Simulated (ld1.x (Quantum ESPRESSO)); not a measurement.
# A PAW potential for C, from input to tests

Do these settings give a usable potential? It is generated, then checked for transferability, scattering, ghosts and hardness.

The numbers are computed with ld1.x (Quantum ESPRESSO) 7.5 (PBEsol, scalar-relativistic, spin-unpolarised reference atom).

## (1) Starting point

Typed settings, in words:

```
element                 : carbon (C, Z = 6)
type                    : PAW
frozen core             : [He]
valence charge          : 4
reference configuration : 2s1 2p3
partial waves           : 2s (bound): rcut 1.00, rcutus 1.25 bohr; 2s channel at 0.35 Ry: rcut 1.00, rcutus 1.25 bohr; 2p (bound): rcut 1.70, rcutus 1.95 bohr; 2p channel at 0.15 Ry: rcut 1.70, rcutus 1.95 bohr; 3d channel at -0.15 Ry: rcut 1.65, rcutus 2.00 bohr; 3d channel at 0.85 Ry: rcut 1.65, rcutus 2.00 bohr
local potential         : all-electron potential smoothed inside 1.35 bohr (lloc = -1)
core correction         : Bessel-smoothed model core, default radius (core density twice the valence density)
augmentation charge     : BESSEL, radius 0.90 bohr
```

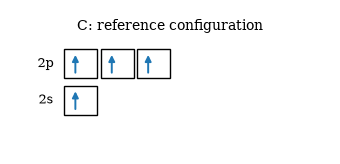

The outer shells as boxes. The arrows follow Hund's rule for the drawing; the calculation itself is spin-unpolarised.

The nodes and maxima of the atom's own shells, from an earlier all-electron run, set the scale for the radii.

All-electron outer shells of the reference configuration (PBEsol, scalar-relativistic, ld1.x):

```tsv
shell	level (eV)	outermost node (bohr)	outermost maximum (bohr)
1s	-272.99	–	0.18
2s	-14.11	0.38	1.22
2p	-5.67	–	1.20
```

## (2) Generating the potential

File C.in:

```
 &input
   title='C', zed=6., rel=1, dft='PBESOL', iswitch=3,
   config='[He] 2s1 2p3 3d-2',
   nld=3, rlderiv=2.20, eminld=-3.0, emaxld=5.0, deld=0.02
 /
 &inputp
   pseudotype=3, lpaw=.true., tm=.true., lloc=-1, rcloc=1.35,
   nlcc=.true., new_core_ps=.true.,
   which_augfun='BESSEL', rmatch_augfun=0.90,
   file_pseudopw='C.UPF', file_wfcaegen='ae.wfc', file_wfcncgen='nc.wfc', file_beta='beta', file_chi='chi', file_wfcusgen='us.wfc'
 /
6
2S  1  0   1.00   0.00  1.00  1.25  0.0
2S  1  0   0.00   0.35  1.00  1.25  0.0
2P  2  1   3.00   0.00  1.70  1.95  0.0
2P  2  1   0.00   0.15  1.70  1.95  0.0
3D  3  2  -2.00  -0.15  1.65  2.00  0.0
3D  3  2  -2.00   0.85  1.65  2.00  0.0
 &test
   configts(1)='2s1 2p3'
 /
```

Started as:

```
ld1.x < C.in > C.out
```

The output, C.out (without the banner and most projector matrices):

```text
     Program LD1 v.7.5
     --------------------------- All-electron run ----------------------------

     C
     scalar relativistic calculation

     atomic number is  6.00
     dft =PBESOL   lsd =0 sic =0 latt =0  beta=0.20 tr2=1.0E-14
     Exchange-correlation= PBESOL
                           (   1   4  10   8   0   0   0)
     mesh =1073 r(mesh) = 100.30751 a.u. xmin = -7.00 dx = 0.01250
     1 Ry =  13.60569312 eV, c = 137.03599908

     n l     nl                  e(Ry)          e(Ha)          e(eV)
     1 0     1S 1( 2.00)       -20.0644       -10.0322      -272.9906
     2 0     2S 1( 1.00)        -1.0367        -0.5184       -14.1050
     2 1     2P 1( 3.00)        -0.4166        -0.2083        -5.6678

     final scf error:  9.6E-15 reached in  33 iterations

     Etot =     -74.567546 Ry,     -37.283773 Ha,   -1014.543147 eV

     Ekin =      74.322118 Ry,      37.161059 Ha,    1011.203926 eV
     Encl =    -174.221641 Ry,     -87.110820 Ha,   -2370.406179 eV
     Eh   =      35.012789 Ry,      17.506394 Ha,     476.373256 eV
     Exc  =      -9.680811 Ry,      -4.840406 Ha,    -131.714150 eV

     normalization and overlap integrals

     s(1S/1S) =  1.000000  <r> =   0.2712  <r2> =    0.0997  r(max) =   0.1752
     s(2S/2S) =  1.000000  <r> =   1.5703  <r2> =    2.9826  r(max) =   1.2162
     s(2P/2P) =  1.000000  <r> =   1.7760  <r2> =    4.1198  r(max) =   1.2011

     ------------------------ End of All-electron run ------------------------

     --------------------- Generating PAW atomic setup --------------------

      Generating local potential from pseudized AE potential:
      Matching radius rcloc =   1.3500

      Local pseudo, rcloc= 1.361 Estimated cut-off energy=    12.98 Ry

      Computing core charge for nlcc:

       r > 0.50 : true rho core
      Core charge pseudized with two Bessel functions
      Integrated core pseudo-charge :   1.23
      Wfc-us  2S rcutus= 1.263  Estimated cut-off energy=    28.10 Ry
      Wfc-us  2S rcutus= 1.263  Estimated cut-off energy=    30.93 Ry
      Wfc-us  2P rcutus= 1.931  Estimated cut-off energy=    20.90 Ry
      Wfc-us  2P rcutus= 1.931  Estimated cut-off energy=    24.15 Ry
      Wfc-us  3D rcutus= 1.980  Estimated cut-off energy=    25.83 Ry
      Wfc-us  3D rcutus= 1.980  Estimated cut-off energy=    26.78 Ry

     Required augmentation: BESSEL   radius:    0.900000
     Suggested rho cutoff for augmentation: 122.31 Ry

     Estimated PAW energy =  -16.791954 Ryd

     The PAW screened D coefficients
     0.97934     0.86338     0.00000     0.00000     0.00000     0.00000
     0.86338     0.76243     0.00000     0.00000     0.00000     0.00000
     0.00000     0.00000    -0.31620    -0.20069     0.00000     0.00000
     0.00000     0.00000    -0.20069    -0.12182     0.00000     0.00000
     0.00000     0.00000     0.00000     0.00000    -0.00417    -0.00650
     0.00000     0.00000     0.00000     0.00000    -0.00650    -0.00756

     The PAW descreened D coefficients (US)
     0.55776     0.47534     0.00000     0.00000     0.00000     0.00000
     0.47534     0.40504     0.00000     0.00000     0.00000     0.00000
     0.00000     0.00000     0.70989     0.55885     0.00000     0.00000
     0.00000     0.00000     0.55885     0.43848     0.00000     0.00000
     0.00000     0.00000     0.00000     0.00000    -0.02189    -0.01926
     0.00000     0.00000     0.00000     0.00000    -0.01926    -0.01371

     ------------------- End of pseudopotential generation -------------------

     [... the all-electron block is printed once more ...]


     Computing logarithmic derivative in   2.20232
     Computing logarithmic derivative in   2.20232
     Computing the partial wave expansion
     R is outside the sphere for l=    0 j= 0.00
     R is outside the sphere for l=    0 j= 0.00
     R is outside the sphere for l=    1 j= 0.00
     R is outside the sphere for l=    1 j= 0.00
     R is outside the sphere for l=    2 j= 0.00
     R is outside the sphere for l=    2 j= 0.00

     ---------------------- Testing the pseudopotential ----------------------

     C
     scalar relativistic calculation

     atomic number is  6.00   valence charge is  4.00
     dft = SLA  PW   PSX  PSC   lsd =0 sic =0 latt =0  beta=0.20 tr2=1.0E-14
     mesh =1073 r(mesh) = 100.30751 xmin = -7.00 dx = 0.01250

     n l     nl             e AE (Ry)        e PS (Ry)    De AE-PS (Ry)
     1 0     2S   1( 1.00)       -1.03670       -1.03671        0.00001
     2 1     2P   1( 3.00)       -0.41657       -0.41657        0.00000

     eps = 3.4E-15  iter =  3

     Etot =     -74.567546 Ry,     -37.283773 Ha,   -1014.543147 eV
     Etotps =   -16.791965 Ry,      -8.395983 Ha,    -228.466323 eV

     Ekin =      10.739548 Ry,       5.369774 Ha,     146.118998 eV
     Encl =     -26.447215 Ry,     -13.223607 Ha,    -359.832688 eV
     Ehrt =       8.596512 Ry,       4.298256 Ha,     116.961500 eV
     Ecxc =      -9.680810 Ry,      -4.840405 Ha,    -131.714132 eV
     (Ecc =      -2.712496 Ry,      -1.356248 Ha,     -36.905394 eV)

     ---------------------- End of pseudopotential test ----------------------
```

Wall time 0.97 s (1 thread of Neoverse-V1, shared host). (Generation and the later configuration tests together.)

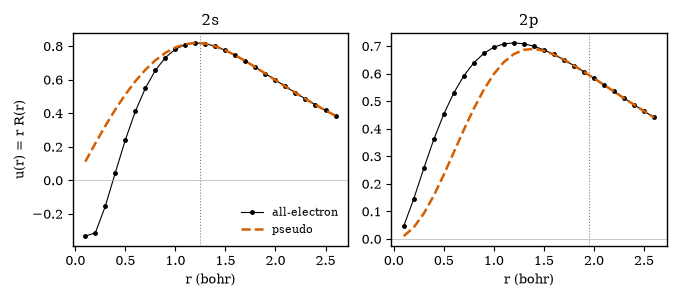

Bound waves of the atom and their pseudo partners (2s, 2p), with the matching radii dotted. The curves join 26 sampled radii.

## (3) Transferability test

File C.test.in:

```
 &input
   title='C', zed=6., rel=1, dft='PBESOL', iswitch=2,
   config='[He] 2s1 2p3 3d-2'
 /
 &test
   file_pseudo='C.UPF', nconf=8,
   configts(1)='2s1 2p3',
   configts(2)='2s2 2p2',
   configts(3)='2s2 2p1',
   configts(4)='2s2 2p0',
   configts(5)='2s2 2p1.5',
   configts(6)='2s2 2p2.3',
   configts(7)='2s0 2p4',
   configts(8)='2s1 2p2'
 /
```

Started as:

```
ld1.x < C.test.in > C.test.out
```

C.test.out, the pseudopotential blocks, shortened:

```text
     ---------------------- Testing the pseudopotential ----------------------

     C
     scalar relativistic calculation

     atomic number is  6.00   valence charge is  4.00
     dft =SLA  PW   PSX  PSC   lsd =0 sic =0 latt =0  beta=0.20 tr2=1.0E-14
     mesh =1073 r(mesh) = 100.30751 xmin = -7.00 dx = 0.01250

     n l     nl             e AE (Ry)        e PS (Ry)    De AE-PS (Ry)
     1 0     2S   1( 1.00)       -1.03670       -1.03671        0.00001
     2 1     2P   1( 3.00)       -0.41657       -0.41657        0.00000

     eps = 3.4E-15  iter =  3

     Etot =     -74.567546 Ry,     -37.283773 Ha,   -1014.543147 eV
     Etotps =   -16.791965 Ry,      -8.395983 Ha,    -228.466323 eV

     Ekin =      10.739548 Ry,       5.369774 Ha,     146.118998 eV
     Encl =     -26.447215 Ry,     -13.223607 Ha,    -359.832688 eV
     Ehrt =       8.596512 Ry,       4.298256 Ha,     116.961500 eV
     Ecxc =      -9.680810 Ry,      -4.840405 Ha,    -131.714132 eV
     (Ecc =      -2.712496 Ry,      -1.356248 Ha,     -36.905394 eV)

     ---------------------- End of pseudopotential test ----------------------

     ---------------------- Testing the pseudopotential ----------------------

     C
     [...]
     n l     nl             e AE (Ry)        e PS (Ry)    De AE-PS (Ry)
     1 0     2S   1( 2.00)       -1.00312       -1.00331        0.00018
     2 1     2P   1( 2.00)       -0.38465       -0.38469        0.00004

     eps = 6.6E-15  iter = 15

     Etot =     -75.186895 Ry,     -37.593447 Ha,   -1022.969814 eV
     Etotps =   -17.411408 Ry,      -8.705704 Ha,    -236.894273 eV
     dEtot_ae =      -0.619349 Ry
     dEtot_ps =      -0.619443 Ry,   Delta E=       0.000094 Ry

     [...]
     ---------------------- End of pseudopotential test ----------------------

     ---------------------- Testing the pseudopotential ----------------------

     C
     [...]
     n l     nl             e AE (Ry)        e PS (Ry)    De AE-PS (Ry)
     1 0     2S   1( 2.00)       -1.88303       -1.88338        0.00034
     2 1     2P   1( 1.00)       -1.24262       -1.24277        0.00016

     eps = 7.8E-15  iter =  7

     Etot =     -74.393944 Ry,     -37.196972 Ha,   -1012.181172 eV
     Etotps =   -16.618337 Ry,      -8.309169 Ha,    -226.103996 eV
     dEtot_ae =       0.173602 Ry
     dEtot_ps =       0.173628 Ry,   Delta E=      -0.000026 Ry

     [...]
     ---------------------- End of pseudopotential test ----------------------
```

5 tests gave no usable energy difference (2s2 2p0; 2s2 2p1.5; 2s2 2p2.3; 2s0 2p4; others); the test run stopped with "negative rho".

Energies count from the reference configuration 2s1 2p3; the error is all-electron less pseudo.

```tsv
valence configuration	charge	ΔE all-electron (eV)	error AE − PS (meV)
2s2 2p2	0	-8.427	+1.3
2s2 2p1	+1	2.362	-0.4
```

## (4) Scattering by logarithmic derivatives

Taken from the files of the generation run. The phase is arctan(r·u′/u) with u = r·R, unwrapped, with energies in Ry. A pole is an energy at which the radial function vanishes at the test radius. The pseudo phase is shifted by a multiple of π to meet the all-electron one at the reference energy. Levels narrower than the energy grid can be missing from the poles. Left out: d, where the overlap operator is not positive , so their phases aren't trusted. The last column is the largest difference on the grid between −1 and +1 Ry.

| channel | radius (bohr) | reference (Ry) | poles AE | poles PS | window around the reference with phases within 0.05 rad (Ry) | largest difference near zero (rad) |
| --- | --- | --- | --- | --- | --- | --- |
| s | 2.20 | -1.04 | -0.28 | -0.28 | the whole range | 0.000 |
| p | 2.20 | -0.42 | 0.34 | 0.34 | the whole range | 0.000 |

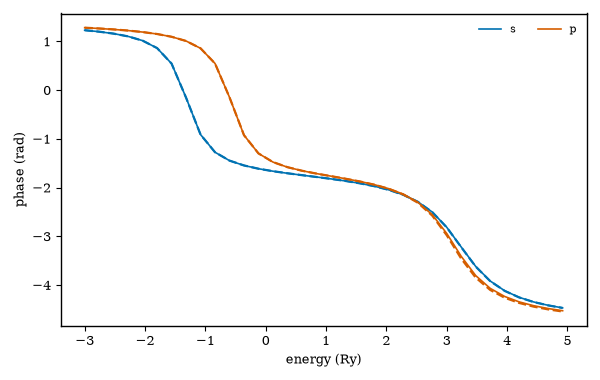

All-electron (solid) and pseudo (dashed) phases against energy.

## (5) Cutoff and ghost test in a Bessel basis

A separate test, outside the generator: the pseudo-atom's Hamiltonian at the reference potential is diagonalised in spherical Bessel functions j_l(qr) that vanish at 20 bohr, with q² up to the cutoff.

No cutoffs are read. The overlap operator is not positive in d (lowest eigenvalue -0.963), so the test is not defined there. The ghost test is not conclusive.

## (6) What came out

| quantity | value |
| --- | --- |
| cutoffs | not determined |
| bound ghosts | not determined |
| largest test error (AE − PS) | +1.3 meV, for 2s2 2p2 (5 tests unsolved) |
| largest phase difference near zero energy, channels read | 0.000 rad |
| lowest eigenvalue of the overlap (Bessel basis) | -0.963 (d) |

The overlap operator is not positive definite in d, so a plane-wave run would break down once the basis is large enough. By total energies transferability is very good where solved: the largest error is 1.3 meV on 8.4 eV, for 2s2 2p2. The test run broke off, so later configurations gave nothing; the verdict rests on few tests. No cutoffs are read. Ghosts could not be judged. Near zero energy the phases of the channels with partial waves that could be evaluated agree within 0.001 rad. All of this concerns the isolated atom, not yet a solid.
